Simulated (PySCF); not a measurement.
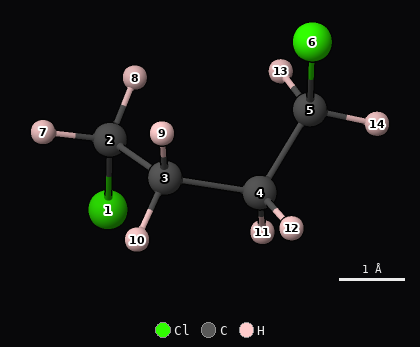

Figure 1. The structure as given in the input (ball-and-stick view, seen at a tilt; atoms are numbered from 1 in the order of the input).

# Run report: C4H8Cl2, NMR shielding calculation

C4H8Cl2 (1,4-Dichlorobutane), computed with GIAO wB97X-D/pcSseg-1 NMR shielding, non-relativistic, IEF-PCM dichloromethane (PySCF 2.14.0).

The geometry comes from this level: GFN2-xTB. Figures and captions count atoms from 1; the log counts them from 0 in places.

**Input file**
```
{"job": {"xc": "wB97X-D", "basis": "pcSseg-1", "solvent": "dichloromethane", "kind": "nmr", "pop": false}, "charge": 0, "multiplicity": 1}
Cl     2.333420    -0.575836     1.338704
C      1.536099     0.604402     0.257065
C      0.559701    -0.083386    -0.682525
C     -0.569197    -0.827344     0.032662
C     -1.528697     0.082365     0.781510
Cl    -2.332531     1.230245    -0.329814
H      2.330772     1.096341    -0.303085
H      1.042203     1.332338     0.898566
H      0.131403     0.679941    -1.335857
H      1.106550    -0.794929    -1.303523
H     -0.140035    -1.525819     0.754349
H     -1.129258    -1.403130    -0.706070
H     -1.019765     0.681065     1.535092
H     -2.321342    -0.496724     1.254380
```

The first line tells a small driver script what to run in PySCF; the rest is the geometry in Å.

Launch command:
```bash
OMP_NUM_THREADS=1 python <driver script> task.json out
```

**What the program printed**
```
coarse grid: 12552 points
cycle   1  E = -1077.4605849264  dE =  6.469e-01  |g| = 3.487e-01  |ddm| = 3.119e+00
cycle   2  E = -1077.4792595424  dE = -1.867e-02  |g| = 2.896e-01  |ddm| = 6.213e-01
cycle   3  E = -1077.4975229718  dE = -1.826e-02  |g| = 2.714e-02  |ddm| = 2.318e-01
cycle   4  E = -1077.4977527362  dE = -2.298e-04  |g| = 1.052e-02  |ddm| = 4.375e-02
cycle   5  E = -1077.4977828370  dE = -3.010e-05  |g| = 2.706e-03  |ddm| = 1.539e-02
cycle   6  E = -1077.4977852432  dE = -2.406e-06  |g| = 7.813e-04  |ddm| = 5.247e-03
final grid: 111304 points
cycle   7  E = -1077.5431876215  dE = -2.038e-04  |g| = 6.017e-03  |ddm| = 3.967e-02
cycle   8  E = -1077.5431928556  dE = -5.234e-06  |g| = 4.675e-03  |ddm| = 1.123e-02
cycle   9  E = -1077.5431974353  dE = -4.580e-06  |g| = 4.742e-04  |ddm| = 4.216e-03
cycle  10  E = -1077.5431975009  dE = -6.559e-08  |g| = 2.340e-04  |ddm| = 8.513e-04
cycle  11  E = -1077.5431975152  dE = -1.425e-08  |g| = 4.706e-05  |ddm| = 2.881e-04
cycle  12  E = -1077.5431975161  dE = -8.772e-10  |g| = 1.243e-05  |ddm| = 1.026e-04
```

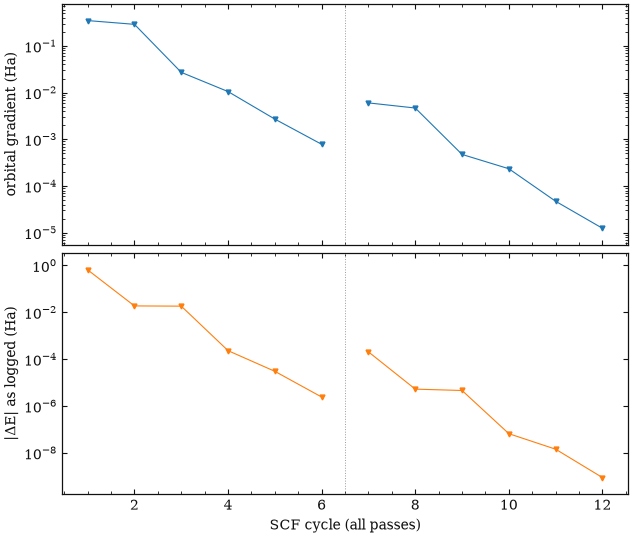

Figure 2. Convergence of the self-consistent field: orbital gradient and size of the energy change against the SCF cycle. The dotted line marks the change from a coarse to the final integration grid. The first 6 cycles use a coarse grid, the final grid takes over at cycle 7, and the field converges after 12 cycles in all.

```
converged SCF energy = -1077.5431975161

GIAO shielding tensors (ppm)
atom      isotropic    diamagn.    paramagn.     s11        s22        s33       span
  0 Cl     905.543    1146.702    -241.159    746.969    876.473   1093.188    346.220
  1 C      138.566     246.726    -108.160    101.931    135.350    178.416     76.485
  2 C      157.408     246.681     -89.273    149.339    151.576    171.308     21.969
  3 C      157.376     246.717     -89.341    149.172    151.616    171.339     22.166
  4 C      138.577     246.771    -108.194    101.994    135.339    178.398     76.404
  5 Cl     905.339    1146.893    -241.554    746.082    876.446   1093.489    347.407
  6 H       27.884      28.108      -0.223     21.209     27.603     34.841     13.631
  7 H       28.021      29.393      -1.372     22.453     28.250     33.359     10.907
  8 H       29.544      30.160      -0.616     23.879     29.770     34.983     11.104
  9 H       30.106      29.982       0.125     24.906     28.775     36.637     11.730
 10 H       29.538      30.003      -0.465     23.865     29.772     34.977     11.112
 11 H       30.108      29.931       0.177     24.914     28.780     36.629     11.715
 12 H       28.024      29.361      -1.337     22.446     28.268     33.357     10.910
 13 H       27.887      28.001      -0.114     21.207     27.616     34.838     13.631
```

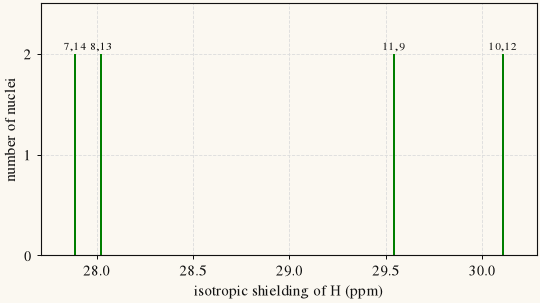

Figure 3. Isotropic shieldings of the hydrogen nuclei in this fixed geometry, labelled by atom number; shielding grows to the right, so chemical shift grows to the left. The least shielded is H7 (27.9 ppm), the most shielded H12 (30.1 ppm).

**Summary**

- outcome: converged
- total energy: −1077.543198 hartree
- HOMO: −10.34 eV
- LUMO: 2.81 eV
- dipole moment: 0.31 D
- isotropic shielding, Cl: 905.3 to 905.5 ppm
- isotropic shielding, C: 138.6 to 157.4 ppm
- isotropic shielding, H: 27.9 to 30.1 ppm
- hardware: 1 CPU thread, shared host
- wall time: 13 s
- peak memory: 0.91 GiB

Hardware used: one thread of AMD EPYC 9R45. The machine was shared with other jobs.
